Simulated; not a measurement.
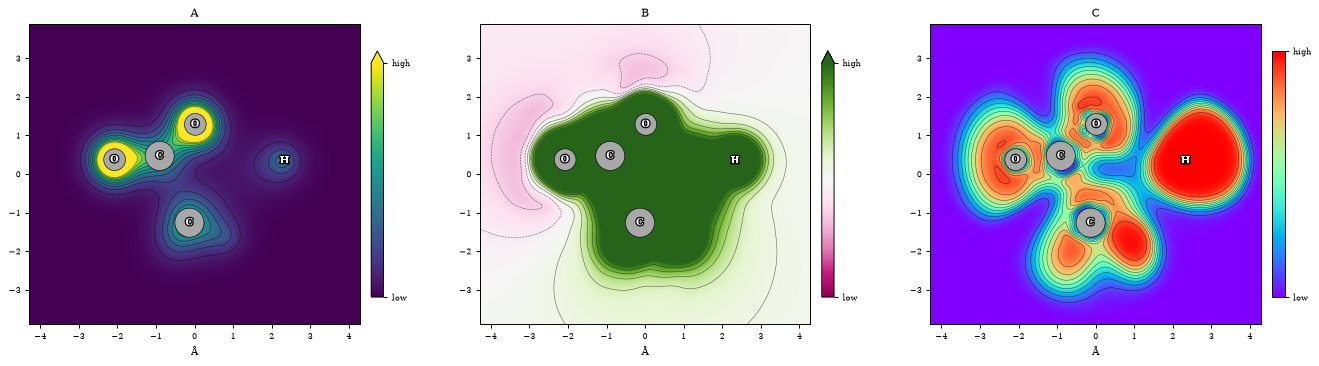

H3Si···CH3···CO2: 3 fields on the plane of atoms O6, C7 and O8, with unlabelled colour scales. Grey discs cover the atomic cores.

A transition-state structure; geometry: PBE0-D4/def2-TZVP.

Method: RKS PBE0-D4/def2-TZVPP.

Match the panels to the quantities (electron density, electron localisation function and electrostatic potential).

Answer. Panel A: electron density. Panel B: electrostatic potential (strongly positive close to the atoms, with negative regions outside electron-rich atoms). Panel C: electron localisation function. From the grid: C2···C7 (1.90 Å): the density falls to about 0.72 e/Å³ on the way; the ELF peaks at about 0.80 between the atoms. C–O (1.17 Å): the density is about 3.7 e/Å³ at the midpoint; the ELF peaks at about 0.85 between the atoms (a multiple bond).

Time and hardware: a run of the PBE0-D4/def2-TZVPP calculation behind this (11 atoms in its input) needed 3.3 s on 4 threads of Arm Neoverse V1. The host was shared, so the time is rough. The program was a development build.
